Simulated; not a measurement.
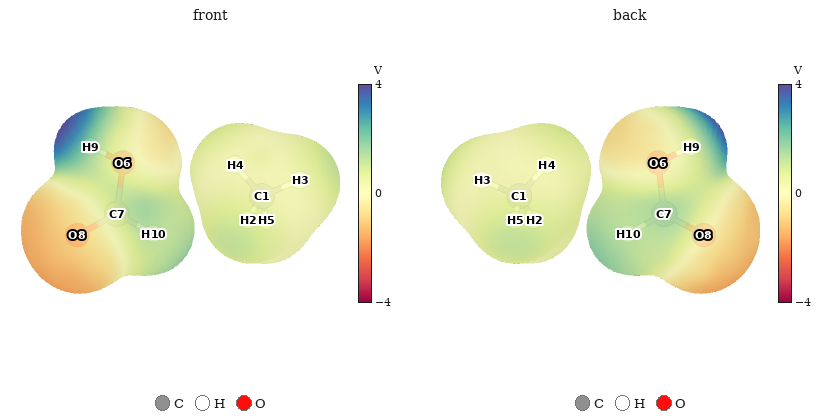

CH4···CH2O2 (SMILES C.OC=O). The electrostatic potential painted on the density surface at 0.004 e/bohr³, seen from the front and from behind; red is negative and blue positive.

Geometry: PBE0-D4/def2-TZVP.

Computed with RKS PBE0-D4/def2-TZVPPD.

```
atom    x (Å)    y (Å)    z (Å)
   C   0.0193  -0.0828  -1.9472
   H   0.1794  -1.1192  -1.6497
   H   0.4034   0.0647  -2.9561
   H   0.5413   0.5806  -1.2582
   H  -1.0477   0.1405  -1.9336
   O   0.5395   0.8192   1.6502
   C  -0.3348  -0.1715   1.8466
   O  -0.4097  -0.8329   2.8382
   H   1.0816   0.8872   2.4506
   H  -0.9723  -0.2857   0.9592
```

Q: Which sites attract a positive test charge, and which a negative one?

A: A positive charge is drawn to the negative regions and a negative charge to the positive ones. The most negative region (about −1.6 V, or −37 kcal/mol for a unit charge) lies over O8, the most positive (about +3.9 V, or +90 kcal/mol for a unit charge) over H9. O8 is a likely acceptor of a hydrogen bond.

The PBE0-D4/def2-TZVPPD run behind this (10 atoms in its input) took 0.8 s on 4 threads of AMD EPYC 9R45. The command was `dft run in.yaml --threads 4 --pin off --events-out ev --progress --plain --max-ram 9574MiB`. The host was shared, and the program was a development build.
